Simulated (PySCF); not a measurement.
# Run report: C₆H₈O₂, NMR shielding calculation

C₆H₈O₂, computed with GIAO PBE0/pcSseg-1 NMR shielding, non-relativistic, gas phase (PySCF 2.14.0).

The geometry comes from this level: GFN2-xTB. Figures and captions count atoms from 1; the log counts them from 0 in places.

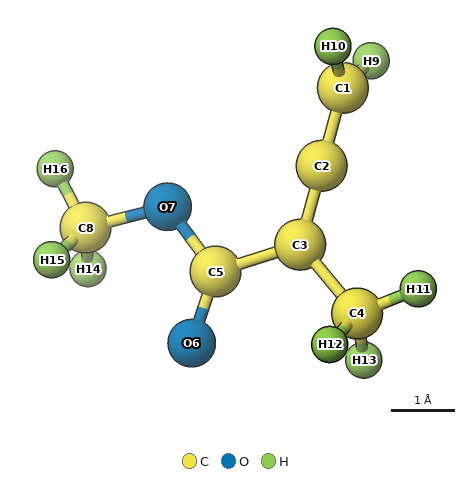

Fig. 1: The structure as given in the input (ball-and-stick view, seen at a tilt; atoms are numbered from 1 in the order of the input). Bond lengths as drawn: C–C 1.29 to 1.50 Å, C–H 1.08 to 1.09 Å and C–O 1.21 to 1.42 Å.

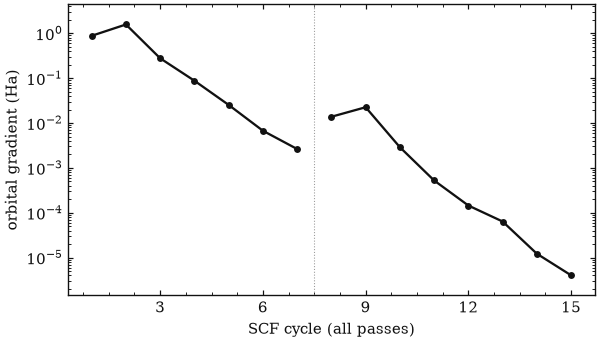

Fig. 2: Convergence of the self-consistent field: orbital gradient against the SCF cycle. The dotted line marks the change from a coarse to the final integration grid. The first 7 cycles use a coarse grid, the final grid takes over at cycle 8, and the field converges after 15 cycles in all.

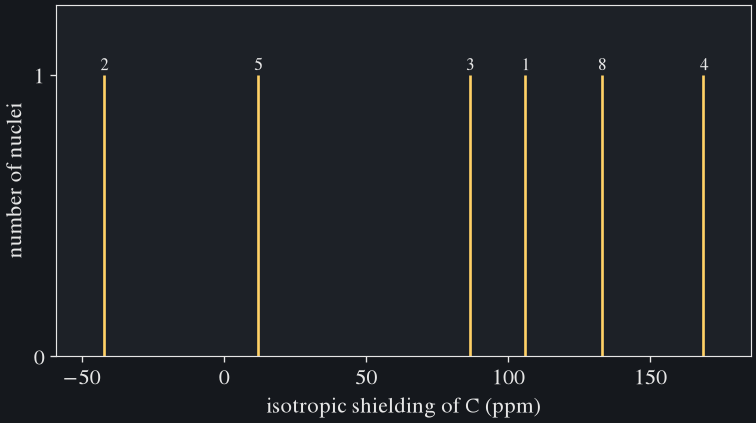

Fig. 3: Isotropic shieldings of the carbon nuclei in this fixed geometry, labelled by atom number; shielding grows to the right, so chemical shift grows to the left. The least shielded is C2 (−42.2 ppm), the most shielded C4 (168.7 ppm).

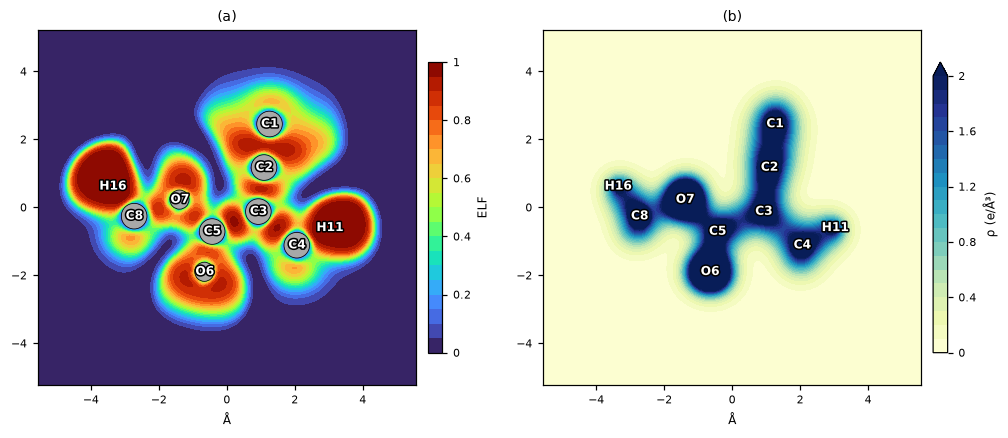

Fig. 4: (a) ELF; (b) electron density on the plane of atoms C2, C3 and C5. Grey discs, where drawn, cover atomic cores. C–O (1.21 Å): ρ at the midpoint is about 3.3 e/Å³; the ELF peaks at about 0.85 between the atoms (a double or triple bond). C–C (1.29 Å): ρ is about 2.4 e/Å³ halfway; the ELF peaks at about 0.90 between the atoms; a double or triple bond.

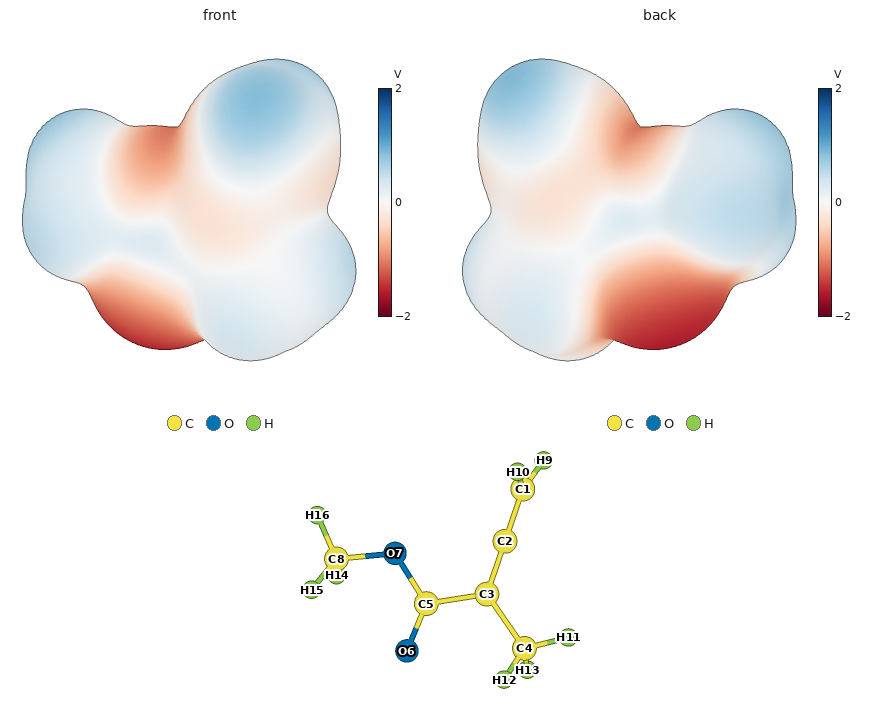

Fig. 5: The electrostatic potential painted on the density surface at 0.001 e/bohr³, seen at a tilt and from behind; the colour scale runs from red (negative) to blue (positive). The bare structure is drawn below in the same view.

These pictures come from the run below.

### The input
```
{"job": {"kind": "nmr", "xc": "PBE0", "basis": "pcSseg-1", "pop": false}, "charge": 0, "multiplicity": 1}
C     -1.562788     2.204579     0.190659
C     -1.160907     1.023676    -0.141070
C     -0.753279    -0.172520    -0.474612
C     -1.547741    -1.120111    -1.327630
C      0.559849    -0.679108    -0.012166
O      0.992918    -1.775493    -0.266956
O      1.223318     0.224883     0.729848
C      2.490777    -0.190615     1.213731
H     -2.134818     2.379422     1.088101
H     -1.340046     3.070630    -0.412149
H     -2.505481    -0.685117    -1.597693
H     -0.987257    -1.357381    -2.230228
H     -1.708305    -2.050509    -0.786146
H      2.382698    -1.057198     1.869726
H      3.145785    -0.460631     0.382539
H      2.897677     0.654437     1.762635
```

The first line tells a small driver script what to run in PySCF; the rest is the geometry in Å.

Command:
```bash
OMP_NUM_THREADS=1 python <driver script> task.json out
```

### Log
```
coarse grid: 13648 points
cycle   1  E = -383.1521169933  dE =  1.282e+00  |g| = 8.815e-01  |ddm| = 3.866e+00
cycle   2  E = -382.8373126370  dE =  3.148e-01  |g| = 1.576e+00  |ddm| = 2.366e+00
cycle   3  E = -383.2847380522  dE = -4.474e-01  |g| = 2.779e-01  |ddm| = 1.877e+00
cycle   4  E = -383.2991463240  dE = -1.441e-02  |g| = 8.782e-02  |ddm| = 3.141e-01
cycle   5  E = -383.3003437053  dE = -1.197e-03  |g| = 2.536e-02  |ddm| = 6.008e-02
cycle   6  E = -383.3004816348  dE = -1.379e-04  |g| = 6.731e-03  |ddm| = 2.839e-02
cycle   7  E = -383.3004908340  dE = -9.199e-06  |g| = 2.633e-03  |ddm| = 7.621e-03
final grid: 132640 points
cycle   8  E = -383.3700864984  dE = -1.647e-05  |g| = 1.381e-02  |ddm| = 3.910e-02
cycle   9  E = -383.3700256534  dE =  6.085e-05  |g| = 2.251e-02  |ddm| = 3.264e-02
cycle  10  E = -383.3701228528  dE = -9.720e-05  |g| = 2.891e-03  |ddm| = 2.217e-02
cycle  11  E = -383.3701244467  dE = -1.594e-06  |g| = 5.241e-04  |ddm| = 2.395e-03
cycle  12  E = -383.3701244951  dE = -4.841e-08  |g| = 1.447e-04  |ddm| = 4.956e-04
cycle  13  E = -383.3701244987  dE = -3.569e-09  |g| = 6.374e-05  |ddm| = 1.897e-04
cycle  14  E = -383.3701244997  dE = -1.009e-09  |g| = 1.219e-05  |ddm| = 7.166e-05
cycle  15  E = -383.3701244997  dE = -3.070e-11  |g| = 4.021e-06  |ddm| = 1.341e-05
converged SCF energy = -383.3701244997

GIAO shielding tensors (ppm)
atom      isotropic    diamagn.    paramagn.     s11        s22        s33       span
  0 C      106.050     264.862    -158.811     16.614    131.492    170.044    153.431
  1 C      -42.189     260.309    -302.498    -67.608    -55.188     -3.772     63.836
  2 C       86.737     261.991    -175.254     18.195    101.499    140.519    122.324
  3 C      168.680     241.980     -73.299    158.674    165.867    181.500     22.827
  4 C       12.121     252.989    -240.868    -82.037     47.814     70.586    152.623
  5 O     -106.580     403.758    -510.339   -414.460   -227.122    321.841    736.301
  6 O      149.149     403.074    -253.926    -42.705    232.293    257.857    300.563
  7 C      133.057     243.190    -110.133    104.028    117.411    177.732     73.704
  8 H       26.495      30.762      -4.267     24.631     24.921     29.932      5.301
  9 H       26.500      30.763      -4.263     24.637     24.929     29.935      5.298
 10 H       30.116      28.408       1.708     25.808     28.770     35.770      9.962
 11 H       29.616      28.224       1.393     25.711     27.629     35.509      9.798
 12 H       29.576      28.327       1.249     25.574     27.755     35.401      9.827
 13 H       27.790      28.703      -0.914     24.034     25.551     33.784      9.751
 14 H       27.704      28.704      -1.000     24.008     25.528     33.577      9.570
 15 H       27.975      28.651      -0.677     24.072     26.506     33.346      9.273
```

### Summary

- outcome: converged
- total energy: −383.370124 hartree
- HOMO: −7.63 eV
- LUMO: −0.96 eV
- dipole moment: 2.05 D
- isotropic shielding, C: −42.2 to 168.7 ppm
- isotropic shielding, O: −106.6 to 149.1 ppm
- isotropic shielding, H: 26.5 to 30.1 ppm
- hardware: 1 CPU thread, shared host
- wall time: 27 s
- peak memory: 0.79 GiB

### Remarks

Settings chosen away from the usual ones: PBE0/pcSseg-1.

Hardware used: one thread of Arm Neoverse V2. The machine was shared with other jobs.
